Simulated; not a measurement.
# F3H3NOTa: molecular dynamics, part 2 of 2

The plan is to follow the molecule's vibrations and see whether its bonds hold. The start is relaxed first. Runs: 166 steps of 0.25 fs at constant energy, with velocities drawn for 1000 K; 166 steps of 0.5 fs at constant energy, with velocities drawn for 300 K; 40 steps of 2 fs at constant energy, with velocities drawn for 400 K.

RHF/def2-SVP. The steps go on from the part before.

## (8) The log goes on: dynamics from the last frame of an earlier run

Output, continued, shortened:

```text
md step    83: t =    41.50 fs  T =   566.0 K  F+E_penalty+E_count = -13216.51585673 eV  E_kin = 0.512105 eV  conserved = -13216.00375128 eV  (38 SCF iters)
[...]
md step   104: t =    52.00 fs  T =   487.9 K  F+E_penalty+E_count = -13216.44707420 eV  E_kin = 0.441430 eV  conserved = -13216.00564382 eV  (40 SCF iters)
[...]
md step   125: t =    62.50 fs  T =   383.9 K  F+E_penalty+E_count = -13216.34955144 eV  E_kin = 0.347315 eV  conserved = -13216.00223616 eV  (41 SCF iters)
[...]
md step   146: t =    73.00 fs  T =   230.2 K  F+E_penalty+E_count = -13216.21284804 eV  E_kin = 0.208328 eV  conserved = -13216.00452049 eV  (40 SCF iters)
[...]
md step   165: t =    82.50 fs  T =   351.5 K  F+E_penalty+E_count = -13216.32075589 eV  E_kin = 0.318080 eV  conserved = -13216.00267553 eV  (41 SCF iters)
[...]
Total energy: -13216.34745653 eV, -485.6918106656 hartree
Atom 0 at    -0.045236    -0.045702     0.047016 Å, force     0.842576     1.798904     1.019645 eV/Å
Atom 1 at     1.827982    -0.063178     0.177311 Å, force     1.823967    -1.234960    -1.087558 eV/Å
Atom 2 at     2.579763    -0.482107    -0.332284 Å, force    -2.082658     1.175554     1.476151 eV/Å
Atom 3 at    -0.514814    -0.040974     1.882428 Å, force     0.330881     0.055779     0.276278 eV/Å
Atom 4 at     0.135731    -0.289935    -1.818645 Å, force    -0.569648     0.105010    -0.279201 eV/Å
Atom 5 at    -0.767964     1.733990     0.112375 Å, force     0.196950    -0.934416    -0.812940 eV/Å
Atom 6 at    -0.891675    -1.776754     0.176138 Å, force    -1.203288    -0.859481     0.861925 eV/Å
Atom 7 at    -1.422190    -2.076795     0.995804 Å, force     0.598596     0.441759    -0.432675 eV/Å
Atom 8 at    -1.001076    -2.466156    -0.519130 Å, force     0.062625    -0.548149    -1.021624 eV/Å
Dipole moment:     0.186953    -0.777624    -0.286825 e Å
```

Wall time 9.6 min (2 threads of Intel Xeon Platinum 8259CL at 2.50GHz (Skylake/Cascade Lake), shared host); peak memory 0.28 GiB.

## (9) Frames and traces

One step in 9; energies are changes from step 0:

| time (fs) | T (K) | potential energy change (meV/atom) | total energy change (meV/atom) |
| --- | --- | --- | --- |
| 0.0 | 300 | 0.0 | 0.00 |
| 4.5 | 345 | -4.6 | -0.04 |
| 9.0 | 444 | -14.7 | -0.16 |
| 13.5 | 446 | -14.8 | -0.16 |
| 18.0 | 360 | -5.9 | 0.15 |
| 22.5 | 307 | -0.4 | 0.30 |
| 27.0 | 363 | -6.0 | 0.25 |
| 31.5 | 498 | -19.8 | 0.08 |
| 36.0 | 624 | -32.6 | 0.01 |
| 40.5 | 648 | -35.1 | -0.13 |
| 45.0 | 546 | -24.8 | -0.13 |
| 49.5 | 408 | -10.7 | 0.19 |
| 54.0 | 424 | -12.2 | 0.31 |
| 58.5 | 458 | -15.6 | 0.21 |
| 63.0 | 414 | -11.4 | 0.06 |
| 67.5 | 316 | -1.6 | 0.02 |
| 72.0 | 270 | 2.9 | -0.17 |
| 76.5 | 344 | -4.6 | -0.19 |
| 81.0 | 397 | -9.7 | 0.01 |
| 83.0 | 381 | -7.9 | 0.19 |

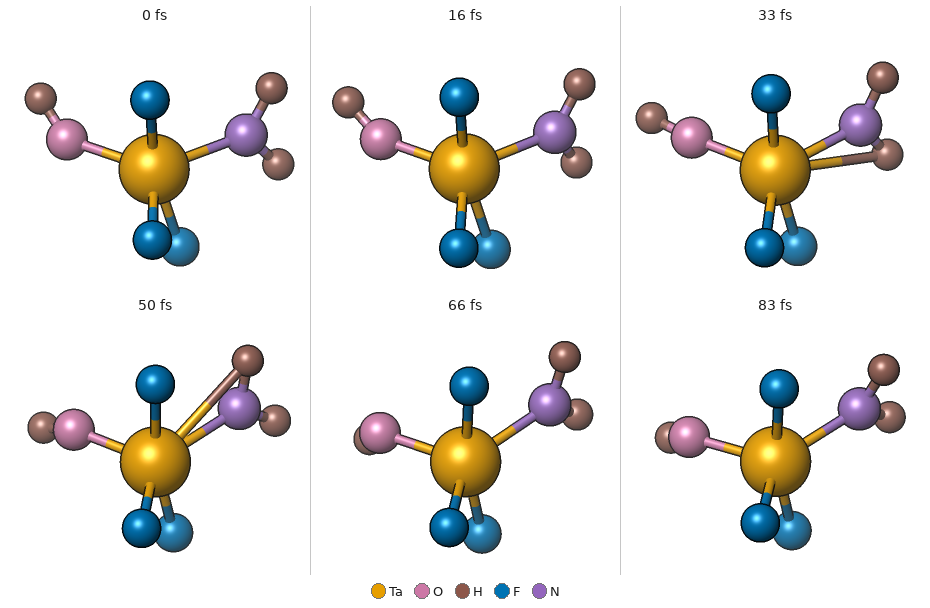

The system at six times, viewed from a chosen angle. Sticks join atoms within a bonding distance in each frame.

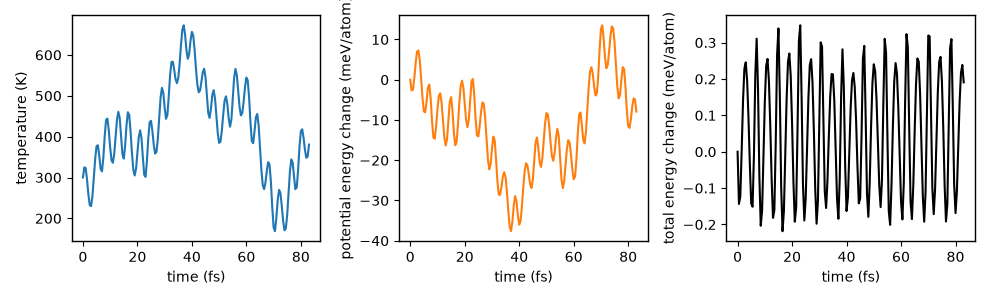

Traces against time; each panel has its own scale.

## (10) Frames from the trajectory

Positions (Å) and forces (eV/Å):

```xyz
9
time_fs=10.5 T=342 dE=-0.0360
Ta   -0.018   -0.053    0.096   -1.267   -0.449   -2.569
O     1.817   -0.122    0.306    2.905   -0.968    2.055
H     2.526   -0.409    0.954   -1.961    0.867   -2.016
F    -0.368    0.059    1.929   -0.366   -0.182    0.568
F    -0.159   -0.130   -1.819    0.786   -0.139    0.186
F    -0.823    1.589   -0.270   -0.256    0.803    0.771
N    -0.963   -1.775   -0.166    0.627    0.689   -0.510
H    -1.212   -2.409    0.553   -0.365   -0.688    0.248
H    -1.080   -2.090   -1.137   -0.103    0.068    1.266
9
time_fs=21.0 T=415 dE=-0.1062
Ta   -0.026   -0.055    0.095   -1.413    1.891   -2.653
O     1.803   -0.145    0.318    0.343   -0.014   -0.044
H     2.610   -0.355    0.761   -0.026   -0.009   -0.113
F    -0.349    0.011    1.951   -0.356   -0.014   -0.193
F    -0.130   -0.144   -1.854    0.573   -0.082    1.310
F    -0.828    1.710   -0.289    0.836   -1.904    1.172
N    -0.909   -1.795   -0.110   -0.035   -0.470    0.070
H    -1.220   -2.515    0.515    0.072    0.291    0.527
H    -1.012   -2.154   -1.045    0.006    0.312   -0.075
9
time_fs=31.0 T=453 dE=-0.1357
Ta   -0.041   -0.048    0.080    0.735    1.604   -0.340
O     1.809   -0.166    0.326   -4.423    0.888   -1.075
H     2.671   -0.319    0.493    3.595   -0.714    0.685
F    -0.351   -0.036    1.964   -0.357    0.112   -0.736
F    -0.073   -0.163   -1.829    0.178   -0.113    0.520
F    -0.795    1.739   -0.251    0.563   -1.893    0.870
N    -0.854   -1.824   -0.037   -0.048    0.745    1.389
H    -1.183   -2.412    0.722    0.134    0.192   -0.587
H    -1.022   -2.135   -0.957   -0.376   -0.821   -0.727
9
time_fs=41.5 T=566 dE=-0.2396
Ta   -0.052   -0.033    0.063    1.704   -1.138    1.734
O     1.776   -0.172    0.312    2.655   -0.106   -0.506
H     2.740   -0.361    0.188   -2.575    0.430    0.311
F    -0.372   -0.078    1.944   -0.358    0.270   -0.257
F    -0.003   -0.189   -1.782   -0.066   -0.096   -1.415
F    -0.735    1.681   -0.165   -0.679    0.881    0.134
N    -0.813   -1.834    0.043   -0.934   -0.407    1.034
H    -1.129   -2.301    0.884    0.263    0.372   -0.102
H    -1.123   -2.377   -0.724   -0.009   -0.205   -0.934
9
time_fs=52.0 T=488 dE=-0.1708
Ta   -0.055   -0.024    0.054    0.853   -3.471    0.909
O     1.762   -0.156    0.285    2.041   -0.028   -0.460
H     2.595   -0.434   -0.108   -0.968    0.299    0.519
F    -0.412   -0.106    1.909   -0.168    0.374    0.352
F     0.063   -0.219   -1.801   -0.249    0.019   -0.865
F    -0.710    1.668   -0.069   -1.203    2.307   -0.257
N    -0.834   -1.861    0.129   -0.046    0.769   -1.064
H    -1.017   -2.147    1.062   -0.391   -0.660    0.300
H    -1.075   -2.526   -0.599    0.132    0.391    0.565
9
time_fs=62.0 T=389 dE=-0.0779
Ta   -0.053   -0.032    0.051   -0.025   -0.526   -0.083
O     1.803   -0.125    0.254   -2.712    1.607    2.139
H     2.417   -0.494   -0.282    2.810   -1.522   -2.146
F    -0.458   -0.112    1.890    0.209    0.551    0.202
F     0.114   -0.247   -1.859   -0.463    0.127    1.044
F    -0.740    1.752    0.010    0.083   -0.860   -0.284
N    -0.865   -1.845    0.204    0.125   -0.554   -1.958
H    -1.087   -2.244    1.085   -0.222    0.106    0.740
H    -0.987   -2.584   -0.499    0.195    1.071    0.346
9
time_fs=72.5 T=262 dE=0.0333
Ta   -0.050   -0.044    0.048    0.259    1.849    0.256
O     1.842   -0.088    0.219   -0.301   -0.711   -0.755
H     2.433   -0.547   -0.396   -0.492    0.605    0.816
F    -0.496   -0.089    1.882    0.372    0.502    0.136
F     0.141   -0.271   -1.871   -0.608    0.071    1.304
F    -0.771    1.802    0.076    0.677   -2.336   -0.520
N    -0.886   -1.815    0.233    0.358    0.342   -1.223
H    -1.256   -2.165    1.103    0.050   -0.086   -0.415
H    -0.895   -2.440   -0.560   -0.316   -0.236    0.401
9
time_fs=83.0 T=381 dE=-0.0712
Ta   -0.045   -0.046    0.047    0.843    1.799    1.020
O     1.828   -0.063    0.177    1.824   -1.235   -1.088
H     2.580   -0.482   -0.332   -2.083    1.176    1.476
F    -0.515   -0.041    1.882    0.331    0.056    0.276
F     0.136   -0.290   -1.819   -0.570    0.105   -0.279
F    -0.768    1.734    0.112    0.197   -0.934   -0.813
N    -0.892   -1.777    0.176   -1.203   -0.860    0.862
H    -1.422   -2.077    0.996    0.599    0.442   -0.433
H    -1.001   -2.466   -0.519    0.063   -0.548   -1.022
```

On run 2: The temperature starts at 300 K and averages 397 K in the second half, where it ranges from 169 to 566 K; the start was no minimum (force components up to 3.2 eV/Å), and the potential energy that it sheds (10 meV/atom) turns into motion, which in so few atoms is no thermal temperature. The total energy strays from its start by at most 0.35 meV/atom, 0.8 % of the mean kinetic energy, so a step of 0.5 fs is short enough over this time. No bond forms or breaks.

## (11) Run 3

40 steps of 2 fs at constant energy, with velocities drawn for 400 K, starting from the last frame of an earlier run, with new velocities.

File input.yaml:

```yaml
crystal:
  periodic: [false, false, false]
  atoms:
    - { symbol: Ta, position_ang: [-0.045236, -0.045702, 0.047016] }
    - { symbol: O, position_ang: [1.827982, -0.063178, 0.177311] }
    - { symbol: H, position_ang: [2.579763, -0.482107, -0.332284] }
    - { symbol: F, position_ang: [-0.514814, -0.040974, 1.882428] }
    - { symbol: F, position_ang: [0.135731, -0.289935, -1.818645] }
    - { symbol: F, position_ang: [-0.767964, 1.73399, 0.112375] }
    - { symbol: "N", position_ang: [-0.891675, -1.776754, 0.176138] }
    - { symbol: H, position_ang: [-1.42219, -2.076795, 0.995804] }
    - { symbol: H, position_ang: [-1.001076, -2.466156, -0.51913] }
basis:
  gaussian: { orbitals: def2-SVP }
hamiltonian:
  xc: hf
md:
  timestep: 2.0
  n_steps: 40
  ensemble: nve
  temperature: 400.0
  initial_velocities: maxwell_boltzmann
  seed: 273809
```

Command:

```
> dft run input.yaml --threads 2 --pin off --max-ram 3072MiB --backend cpu --events-out ev --progress --plain --runs-dir out
```

The program printed, shortened:

```text
Warning: RAYON_NUM_THREADS=2 ignored (pool sized by the plan → 2); use --threads N
[...]
[... 1 set-up line as earlier in the session ...]
[...]
1231 factors; integrals over basis functions are off by at most 3.1e-4 eV
[...]
mean field -13216.34757539 eV, -485.6918150335 hartree, gradient 7.6e-6 eV, S^2 0.000000; 0 other end points of the search recorded, 0 dependent functions left out
[...]
reference -13216.34757539 eV, -485.6918150335 hartree; 29, 29 occupied and 88, 88 virtual orbitals, 1231 factors
md step     0: t =     0.00 fs  T =   400.0 K  F+E_penalty+E_count = -13216.34757539 eV  E_kin = 0.361928 eV  conserved = -13215.98564739 eV  (43 SCF iters)
[...]
md step    10: t =    20.00 fs  T =   501.4 K  F+E_penalty+E_count = -13216.40322650 eV  E_kin = 0.453673 eV  conserved = -13215.94955399 eV  (39 SCF iters)
[...]
Total energy: -13216.43800277 eV, -485.6951381784 hartree
Atom 0 at    -0.008042    -0.050026     0.090151 Å, force    -1.201755    -1.095387    -1.838697 eV/Å
Atom 1 at     1.817119    -0.165235     0.294016 Å, force     2.916530    -0.674979     0.249012 eV/Å
Atom 2 at     2.752565    -0.443832     0.391911 Å, force    -2.065082     0.667599    -0.244702 eV/Å
Atom 3 at    -0.397567     0.046888     1.925850 Å, force    -0.162645    -0.089188     0.350228 eV/Å
Atom 4 at    -0.073477    -0.075910    -1.818925 Å, force     0.668758    -0.387287     0.099780 eV/Å
Atom 5 at    -0.917746     1.519660    -0.242873 Å, force    -0.503193     1.429926     0.628224 eV/Å
Atom 6 at    -1.041788    -1.721951    -0.094154 Å, force     0.577356     0.091734     0.150004 eV/Å
Atom 7 at    -1.229158    -2.296449     0.681290 Å, force    -0.327082    -0.392057     1.352461 eV/Å
Atom 8 at    -1.229033    -2.300534    -0.885953 Å, force     0.097113     0.449639    -0.746309 eV/Å
Dipole moment:     0.629392    -0.707966     0.245442 e Å
```

Wall time 2.4 min (2 threads of Intel Xeon Platinum 8259CL at 2.50GHz (Skylake/Cascade Lake), shared host); peak memory 0.28 GiB.

## (12) What the atoms did

One step in 3; energies are changes from step 0:

| time (fs) | T (K) | potential energy change (meV/atom) | total energy change (meV/atom) |
| --- | --- | --- | --- |
| 0.0 | 400 | 0.0 | 0.00 |
| 6.0 | 366 | 7.9 | 4.51 |
| 12.0 | 306 | 5.6 | -3.78 |
| 18.0 | 410 | 3.8 | 4.77 |
| 24.0 | 539 | -10.1 | 3.89 |
| 30.0 | 502 | -14.5 | -4.23 |
| 36.0 | 488 | -10.0 | -1.11 |
| 42.0 | 465 | -2.8 | 3.79 |
| 48.0 | 372 | 0.4 | -2.47 |
| 54.0 | 372 | 5.4 | 2.65 |
| 60.0 | 398 | -1.3 | -1.56 |
| 66.0 | 346 | -1.3 | -6.80 |
| 72.0 | 281 | 13.9 | 1.94 |
| 78.0 | 364 | 12.0 | 8.38 |
| 80.0 | 493 | -10.0 | -0.74 |

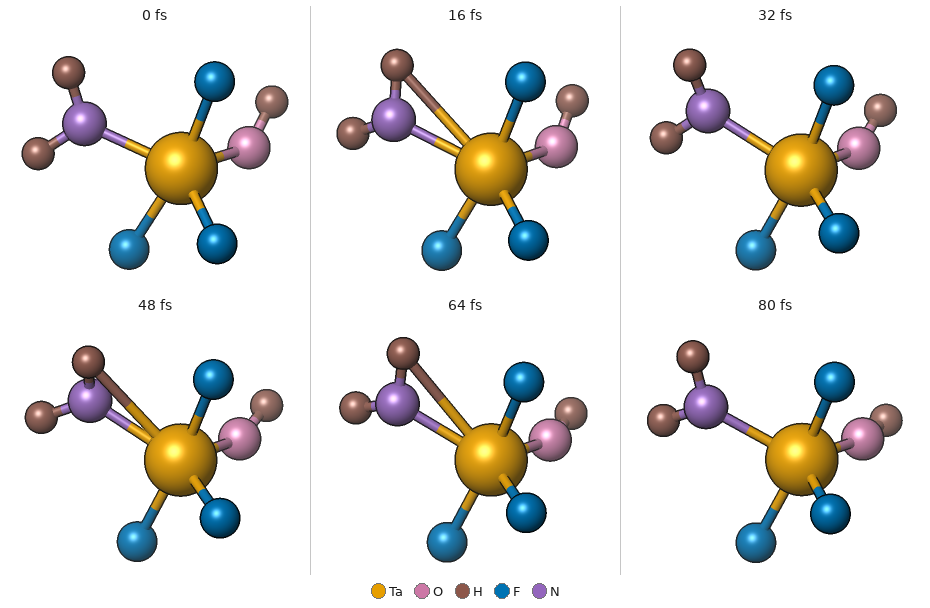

Six frames of the run, seen from a chosen angle. Sticks join atoms within a bonding distance in each frame.

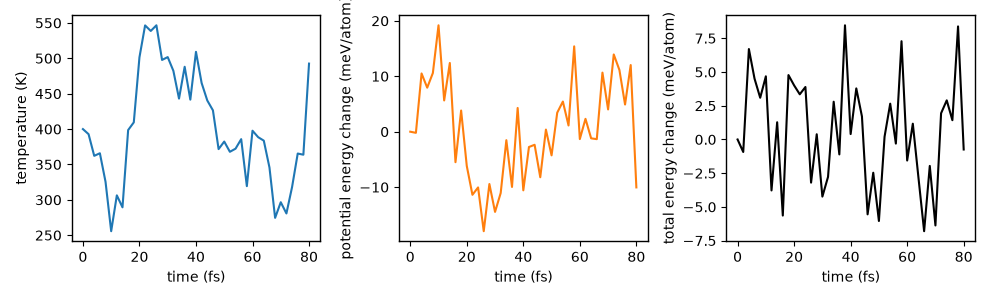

Traces against time; each panel has its own scale.

## (13) Frames from the trajectory

Extended XYZ, with forces in eV/Å:

```xyz
9
time_fs=10.0 T=256 dE=0.1727
Ta   -0.056   -0.042    0.049    1.854    1.061    1.427
O     1.871   -0.108    0.197   -4.347    1.829    2.068
H     2.484   -0.564   -0.270    2.590   -1.790   -1.882
F    -0.479   -0.030    1.907    0.416    0.073   -0.348
F     0.141   -0.278   -1.832   -0.595    0.092    0.301
F    -0.764    1.742    0.077    0.131   -1.046   -0.642
N    -0.898   -1.801    0.165    0.883   -1.267   -2.078
H    -1.130   -2.355    0.986   -0.005    0.438   -0.637
H    -0.663   -2.368   -0.695   -0.928    0.610    1.791
9
time_fs=20.0 T=501 dE=-0.0557
Ta   -0.058   -0.032    0.059    1.269   -1.204    0.408
O     1.813   -0.149    0.233    1.456   -1.240   -1.203
H     2.523   -0.653   -0.258   -1.928    1.453    1.358
F    -0.423   -0.017    1.918    0.120   -0.060   -0.196
F     0.116   -0.261   -1.831   -0.455    0.238    0.379
F    -0.757    1.704    0.009   -0.407    0.302   -0.475
N    -0.873   -1.845    0.089    0.755   -0.905   -1.696
H    -0.965   -2.409    0.914   -0.319    0.233    0.214
H    -0.729   -2.479   -0.729   -0.491    1.182    1.210
9
time_fs=30.0 T=502 dE=-0.1302
Ta   -0.053   -0.029    0.070   -0.888   -2.179   -0.805
O     1.739   -0.190    0.270    0.998    0.705    0.637
H     2.479   -0.581   -0.124    1.176   -0.548   -0.492
F    -0.362   -0.006    1.921   -0.362   -0.115    0.469
F     0.068   -0.233   -1.814   -0.161    0.355   -0.134
F    -0.768    1.678   -0.084   -0.552    0.939   -0.256
N    -0.814   -1.877   -0.009    0.348    2.180    2.292
H    -1.068   -2.265    0.883   -0.150   -0.277   -0.045
H    -1.045   -2.462   -0.743   -0.408   -1.060   -1.665
9
time_fs=40.0 T=509 dE=-0.0952
Ta   -0.052   -0.036    0.078    0.519   -0.276   -0.471
O     1.762   -0.216    0.315    2.953   -0.517   -0.907
H     2.635   -0.560    0.001   -2.183    0.812    0.754
F    -0.319    0.000    1.943   -0.595   -0.002    0.178
F     0.012   -0.187   -1.802    0.027    0.192   -0.421
F    -0.804    1.690   -0.188   -0.043   -0.386    0.300
N    -0.778   -1.868   -0.057   -0.809    0.799    1.017
H    -1.233   -2.244    0.750    0.108   -0.347    0.418
H    -1.238   -2.228   -0.857    0.024   -0.275   -0.867
9
time_fs=50.0 T=382 dE=-0.0384
Ta   -0.048   -0.044    0.083    2.133    0.911    0.405
O     1.832   -0.225    0.348   -1.817    0.580   -0.405
H     2.694   -0.534    0.149    0.255   -0.161   -0.143
F    -0.304    0.006    1.972   -0.490    0.099   -0.658
F    -0.043   -0.133   -1.810    0.221   -0.155   -0.139
F    -0.843    1.686   -0.276    0.331   -1.202    0.888
N    -0.818   -1.827   -0.066   -1.176    0.229   -1.571
H    -1.226   -2.424    0.633    0.079   -0.015   -0.160
H    -1.136   -2.011   -1.045    0.464   -0.285    1.782
9
time_fs=60.0 T=398 dE=-0.0120
Ta   -0.034   -0.048    0.090    0.707    0.913   -0.379
O     1.825   -0.207    0.354    1.086   -0.539   -0.775
H     2.730   -0.560    0.231   -1.903    0.746    0.230
F    -0.314    0.016    1.971   -0.424    0.115   -0.576
F    -0.086   -0.087   -1.823    0.593   -0.495    0.217
F    -0.867    1.627   -0.321    0.196   -0.471    1.181
N    -0.913   -1.770   -0.082   -0.341   -2.045   -0.794
H    -1.109   -2.568    0.530    0.154    1.132   -0.003
H    -0.980   -2.135   -1.044   -0.068    0.643    0.898
9
time_fs=70.0 T=297 dE=0.0361
Ta   -0.016   -0.048    0.095   -2.096   -0.426   -1.887
O     1.784   -0.182    0.330    1.880   -0.340   -0.197
H     2.663   -0.531    0.304   -0.160    0.201    0.029
F    -0.346    0.032    1.944   -0.419   -0.011    0.250
F    -0.099   -0.065   -1.826    0.805   -0.676    0.197
F    -0.883    1.547   -0.307   -0.398    1.130    1.013
N    -1.008   -1.756   -0.111    1.084    1.460    2.264
H    -1.012   -2.370    0.688   -0.401   -0.321   -0.387
H    -0.970   -2.174   -0.992   -0.295   -1.018   -1.282
9
time_fs=80.0 T=493 dE=-0.0904
Ta   -0.008   -0.050    0.090   -1.202   -1.095   -1.839
O     1.817   -0.165    0.294    2.917   -0.675    0.249
H     2.753   -0.444    0.392   -2.065    0.668   -0.245
F    -0.398    0.047    1.926   -0.163   -0.089    0.350
F    -0.073   -0.076   -1.819    0.669   -0.387    0.100
F    -0.918    1.520   -0.243   -0.503    1.430    0.628
N    -1.042   -1.722   -0.094    0.577    0.092    0.150
H    -1.229   -2.296    0.681   -0.327   -0.392    1.353
H    -1.229   -2.300   -0.886    0.097    0.450   -0.746
```

Reading of run 3. The temperature starts at 400 K and averages 378 K in the second half, where it ranges from 275 to 509 K. The total energy strays from its start by at most 8.46 meV/atom, 21 % of the mean kinetic energy, which is poor: the step of 2 fs is too long for the fastest motion. No bond forms or breaks.

## (14) Results

What follows sums up all 2 parts.

```
                                 quantity                                    value
                  relaxation of the start                  9 moves, 1.433 eV lower
                            run 1: length                     166 steps of 0.25 fs
  run 1: temperature, first and last step                           1000 and 418 K
          run 1: temperature, second half            mean 417 K, from 278 to 547 K
     run 1: potential energy, second half  +59 meV/atom from this run's first step
run 1: largest change of the total energy                            0.05 meV/atom
            run 1: bonds formed or broken                                        0
                            run 2: length                      166 steps of 0.5 fs
  run 2: temperature, first and last step                            300 and 381 K
          run 2: temperature, second half            mean 397 K, from 169 to 566 K
     run 2: potential energy, second half  -10 meV/atom from this run's first step
run 2: largest change of the total energy                            0.35 meV/atom
            run 2: bonds formed or broken                                        0
                            run 3: length                         40 steps of 2 fs
  run 3: temperature, first and last step                            400 and 493 K
          run 3: temperature, second half            mean 378 K, from 275 to 509 K
     run 3: potential energy, second half   +2 meV/atom from this run's first step
run 3: largest change of the total energy                            8.46 meV/atom
            run 3: bonds formed or broken                                        0
```

Mean temperatures of the second halves: 417 K, 397 K, 378 K. No bond formed or broke in any run. Averages from a run of 80 fs with 9 atoms are rough. The nuclei move classically, without zero-point motion, which matters most for hydrogen.
